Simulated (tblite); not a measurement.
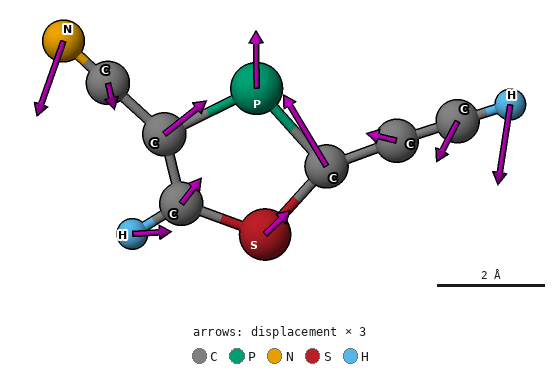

This is a relaxation of C6H2NPS. The starting structure is drawn; purple arrows show the displacements, 3 times their true length. The two geometries are superimposed by the best rigid fit.

The picture is a ball-and-stick view, seen face on.

All numbers below come from tblite, GFN2-xTB geometry optimisation, gas phase. 

Q: What did the optimiser do to the structure, and how much energy did it gain?

A: The energy falls by 240.1 kJ/mol in 41 geometry steps. The largest move after the best rigid fit is that of a C atom, 0.53 Å. By element the largest moves are C 0.53 Å, H 0.52 Å, N 0.51 Å, P 0.37 Å, S 0.22 Å. Near-neighbour distances that change, for instance: C–P 1.960 → 1.726 Å, C–P 1.941 → 1.785 Å, C–S 1.671 → 1.703 Å, C–C 1.429 → 1.406 Å. Among the angles between lasting bonds that change: C–C–S 152.3° → 118.0°, C–C–C 145.8° → 121.4°, P–C–S 96.2° → 118.3°.
